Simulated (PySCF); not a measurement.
Run report: C3H6O3, spin–spin coupling calculation

- system: C3H6O3, SMILES O=COCCO
- method: B3LYP/6-31G* H:pcJ-1 indirect spin-spin coupling, non-relativistic, gas phase (PySCF 2.14.0)

The geometry comes from this level: GFN2-xTB.

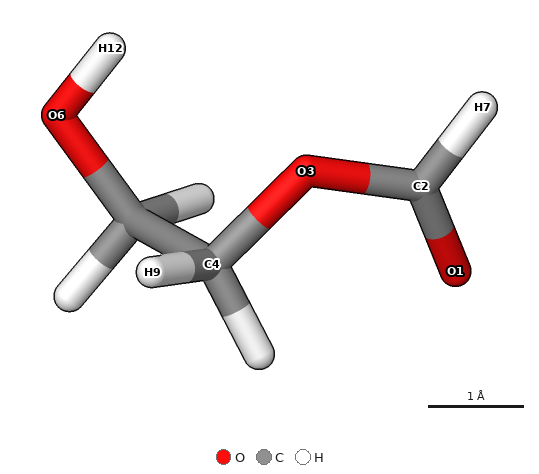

Figure 1. The structure as given in the input (stick view, seen at a tilt; atoms are numbered from 1 in the order of the input). Bond lengths as drawn: C–C 1.53 Å, C–H 1.09 to 1.10 Å, C–O 1.19 to 1.43 Å and H–O 0.96 Å.

**Input**
```
{"job": {"xc": "B3LYP", "basis": {"default": "6-31G*", "H": "pcJ-1"}, "nuclei": ["H", "F", "P", "Si", "B"], "kind": "j"}, "charge": 0, "multiplicity": 1}
O      2.010771    -0.553811    -0.914773
C      1.962756    -0.076025     0.178439
O      0.932883    -0.090262     1.008202
C     -0.265366    -0.733069     0.553952
C     -1.215970     0.294243    -0.067312
O     -1.736460     1.181902     0.884725
H      2.797760     0.452966     0.668353
H     -0.005996    -1.499257    -0.181675
H     -0.718597    -1.182669     1.439332
H     -0.685235     0.835318    -0.864201
H     -2.072978    -0.223394    -0.502599
H     -1.002370     1.593373     1.356655
```

The first line tells a small driver script what to run in PySCF; the rest is the geometry in Å.

Run on 1 CPU thread, shared host.

Launched with:
```bash
OMP_NUM_THREADS=1 python <driver script> task.json out
```

**What the program printed**
```
coarse grid: 10240 points
cycle   1  E = -343.4257665030  dE =  9.797e-01  |g| = 1.073e+00  |ddm| = 3.072e+00
cycle   2  E = -342.9061845846  dE =  5.196e-01  |g| = 1.952e+00  |ddm| = 2.181e+00
cycle   3  E = -343.6184726380  dE = -7.123e-01  |g| = 3.559e-01  |ddm| = 1.608e+00
cycle   4  E = -343.6415473239  dE = -2.307e-02  |g| = 1.086e-01  |ddm| = 3.229e-01
cycle   5  E = -343.6436073149  dE = -2.060e-03  |g| = 2.152e-02  |ddm| = 7.473e-02
cycle   6  E = -343.6437058641  dE = -9.855e-05  |g| = 7.042e-03  |ddm| = 1.977e-02
cycle   7  E = -343.6437148709  dE = -9.007e-06  |g| = 1.974e-03  |ddm| = 5.539e-03
final grid: 99480 points
cycle   8  E = -343.5924299275  dE = -2.380e-05  |g| = 6.249e-03  |ddm| = 1.609e-02
cycle   9  E = -343.5924171591  dE =  1.277e-05  |g| = 1.025e-02  |ddm| = 1.161e-02
cycle  10  E = -343.5924376996  dE = -2.054e-05  |g| = 1.960e-03  |ddm| = 7.659e-03
cycle  11  E = -343.5924384360  dE = -7.364e-07  |g| = 3.321e-04  |ddm| = 1.477e-03
cycle  12  E = -343.5924384532  dE = -1.718e-08  |g| = 1.325e-04  |ddm| = 3.126e-04
cycle  13  E = -343.5924384566  dE = -3.397e-09  |g| = 2.666e-05  |ddm| = 1.094e-04
cycle  14  E = -343.5924384567  dE = -1.479e-10  |g| = 6.670e-06  |ddm| = 2.480e-05
```

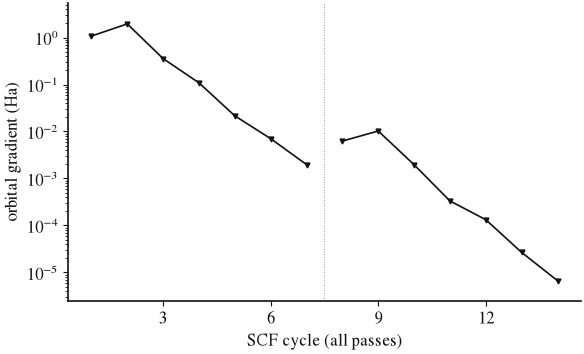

Figure 2. Convergence of the self-consistent field: orbital gradient against the SCF cycle. The dotted line marks the change from a coarse to the final integration grid. The first 7 cycles use a coarse grid, the final grid takes over at cycle 8, and the field converges after 14 cycles in all.

```
converged SCF energy = -343.5924384567

Indirect spin-spin couplings (Hz)
  i      j    bonds     total        FC       PSO       DSO        SD
  6 H    7 H    4     -2.069    -1.248     1.358    -2.179         -
  6 H    8 H    4     -0.796    -0.199     1.381    -1.978         -
  6 H    9 H    5      0.265     0.542     0.474    -0.751         -
  6 H   10 H    5      0.579     1.099     1.104    -1.623         -
  7 H    8 H    2    -11.877   -11.454     1.669    -2.092         -
  7 H    9 H    3      1.221     1.190     0.214    -0.182         -
  7 H   10 H    3      2.414     2.296     0.040     0.079         -
  7 H   11 H    4     -1.361    -0.686     1.323    -1.999         -
  8 H    9 H    3      9.812    10.738     1.830    -2.756         -
  8 H   10 H    3      1.432     1.509     0.455    -0.532         -
  8 H   11 H    4     -0.367    -0.309     0.102    -0.160         -
  9 H   10 H    2    -13.184   -12.787     1.656    -2.053         -
  9 H   11 H    3      0.620     0.862     0.777    -1.019         -
 10 H   11 H    3     15.874    17.252     3.187    -4.564         -
```

**Summary**

```json
{"quantity": "outcome", "value": "converged"}
{"quantity": "total energy", "value": "−343.592438 hartree"}
{"quantity": "HOMO", "value": "−7.44 eV"}
{"quantity": "LUMO", "value": "0.05 eV"}
{"quantity": "dipole moment", "value": "1.23 D"}
{"quantity": "wall time", "value": "9.4 s"}
{"quantity": "peak memory", "value": "0.76 GiB"}
```

Hardware used: one thread of Arm Neoverse V1. The machine was shared with other jobs.
